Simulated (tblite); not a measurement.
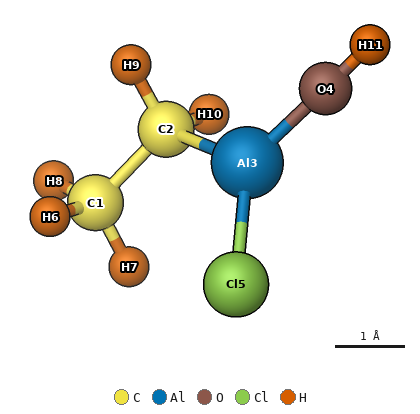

Figure 1. The structure as given in the input (ball-and-stick view, seen at a tilt; atoms are numbered from 1 in the order of the input). Sticks mark near contacts.

# Run report: C$_{2}$H$_{6}$AlClO, frequency calculation

System: C$_{2}$H$_{6}$AlClO.
Method: GFN2-xTB, R-SCC (tblite 0.8.0).

The geometry was optimised with GFN2-xTB.

The input (job.py):
```python
import json
import numpy as np
from tblite.interface import Calculator
from tblite.interface import symbols_to_numbers
from ase.data import atomic_masses

symbols = list(map(str, np.loadtxt("molecule.xyz", skiprows=2, usecols=0, dtype=str, ndmin=1)))
numbers = np.array(symbols_to_numbers(symbols))
positions = np.loadtxt("molecule.xyz", skiprows=2, usecols=(1, 2, 3), ndmin=2) / 0.529177210903

calculator = Calculator("GFN2-xTB", numbers, positions, charge=0, uhf=0)
calculator.set("verbosity", 0)
calculator.set("accuracy", 0.01)
sp = calculator.singlepoint()
h = 0.005  # bohr
n = positions.size
H, D = np.zeros((n, n)), np.zeros((n, 3))
for a in range(n):
    g, d = [], []
    for sign in (1, -1):
        x = positions.ravel().copy()
        x[a] += sign * h
        calculator.update(x.reshape(-1, 3))
        y = calculator.singlepoint()
        g.append(y.get('gradient').ravel())
        d.append(y.get('dipole'))
    H[a], D[a] = (g[0] - g[1]) / (2 * h), (d[0] - d[1]) / (2 * h)
mass = np.repeat(atomic_masses[numbers], 3)
H = (H + H.T) / 2 / np.sqrt(np.outer(mass, mass))
# project out translations and rotations
com = positions - atomic_masses[numbers] @ positions / atomic_masses[numbers].sum()
T = [np.tile(v, len(numbers)) for v in np.eye(3)] + [np.cross(com, v).ravel() for v in np.eye(3)]
U, sv, _ = np.linalg.svd((np.array(T) * np.sqrt(mass)).T)
Q = U[:, (sv > 1e-3 * sv.max()).sum():]
w, V = np.linalg.eigh(Q.T @ H @ Q)
freq = np.sign(w) * np.sqrt(np.abs(w)) * 5140.487
inten = (((Q @ V).T / np.sqrt(mass)) @ D) ** 2
inten = inten.sum(axis=1) * 974.88
print(f"E = {sp.get('energy'):.8f} Eh, max gradient {np.abs(sp.get('gradient')).max():.2e} Eh/bohr")
print("mode   frequency/cm^-1   IR/(km/mol)")
for i, (v, s) in enumerate(zip(freq, inten), 1):
    print(f"{i:4d} {v:14.2f} {s:14.3f}")
zpe = freq[freq > 0].sum() / 2 / 219474.63
print(f"imaginary modes: {(freq < -10).sum()}, zero-point energy {zpe:.6f} Eh = {zpe * 2625.4996:.4f} kJ/mol")
out = {k: np.asarray(sp.get(k)).tolist() for k in ("energy", "gradient", "charges", "dipole", "orbital-energies", "orbital-occupations")}
out.update(symbols=symbols, positions=(positions * 0.529177210903).tolist(), frequencies=freq.tolist(), intensities=inten.tolist(), zpe=zpe)
json.dump(out, open("results.json", "w"))
```

File molecule.xyz:
```
11

C     -0.714375    -0.227259    -1.511325
C     -0.067026    -0.715532    -0.213080
Al     0.473264     0.756545     1.043492
O      1.185043     0.345319     2.467540
Cl     0.171432     2.727008     0.616101
H     -0.033231     0.414474    -2.067094
H     -1.614926     0.347660    -1.303580
H     -0.986746    -1.068920    -2.149233
H      0.812429    -1.324639    -0.448185
H     -0.752784    -1.393827     0.305990
H      1.592420     0.082171     3.279675
```

Launch command:
```bash
python job.py
```

What the program printed:
```
E = -17.14878532 Eh, max gradient 1.19e-05 Eh/bohr
mode   frequency/cm^-1   IR/(km/mol)
   1          33.44          0.032
   2          79.37          0.575
   3         153.62          0.179
   4         159.58         14.408
   5         225.51          2.622
   6         249.99         18.474
   7         357.83         56.506
   8         449.19          7.099
   9         465.87        124.989
  10         591.78         32.388
  11         630.36        156.021
  12         889.83        144.866
  13         916.57          0.161
  14         981.09         19.299
  15        1053.33          5.246
  16        1212.23          1.910
  17        1216.27         23.733
  18        1410.96          0.816
  19        1461.98          0.306
  20        1497.62          4.905
  21        1500.86          2.812
  22        2903.95         19.639
  23        2928.11         36.140
  24        2991.26         65.710
  25        3017.04         29.261
  26        3024.94         23.128
  27        3776.40         30.870
imaginary modes: 0, zero-point energy 0.077865 Eh = 204.4358 kJ/mol
```

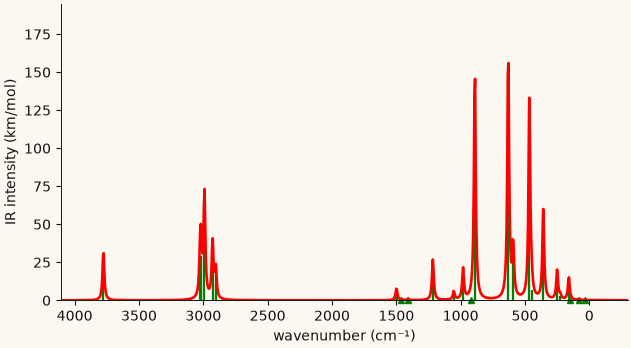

Figure 2. Harmonic infrared spectrum, unscaled: sticks (degenerate modes added up, dark ones marked on the axis) with a Lorentzian envelope of 16 cm⁻¹ full width, scaled to the tallest stick. 27 modes from 33 to 3776 cm⁻¹, none imaginary. The strongest line is at 630 cm⁻¹ (156 km/mol).

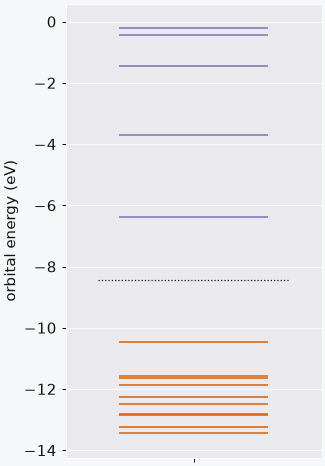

Figure 3. Orbital energies near the frontier; the dotted line parts filled from empty levels, and levels within 0.02 eV of each other stand side by side. Highest filled −10.48 eV, lowest empty −6.38 eV, 4.10 eV apart.

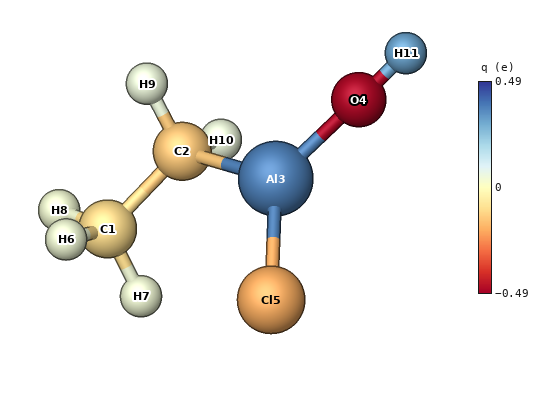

Figure 4. Mulliken charges, as the colour of each atom (ball-and-stick view, seen at a tilt; atoms are numbered from 1 in the order of the input). By element: C −0.14 to −0.10, Al +0.36, O −0.47, Cl −0.19 and H +0.04 to +0.31 e.

Key numbers:

```json
{"quantity": "outcome", "value": "converged"}
{"quantity": "total energy", "value": "−17.148785 hartree"}
{"quantity": "basis functions", "value": "36"}
{"quantity": "largest force", "value": "0.001 eV/Å"}
{"quantity": "HOMO", "value": "−10.48 eV"}
{"quantity": "LUMO", "value": "−6.38 eV"}
{"quantity": "zero-point energy", "value": "0.077865 hartree"}
{"quantity": "dipole moment", "value": "2.25 D"}
{"quantity": "wavenumbers, lowest and highest", "value": "33 and 3776 cm⁻¹"}
{"quantity": "hardware", "value": "1 thread of Intel Xeon @ 2.50GHz (Skylake/Cascade Lake), 189 GiB of memory available, shared host"}
{"quantity": "wall time", "value": "1.7 s"}
{"quantity": "peak memory", "value": "0.068 GiB"}
```
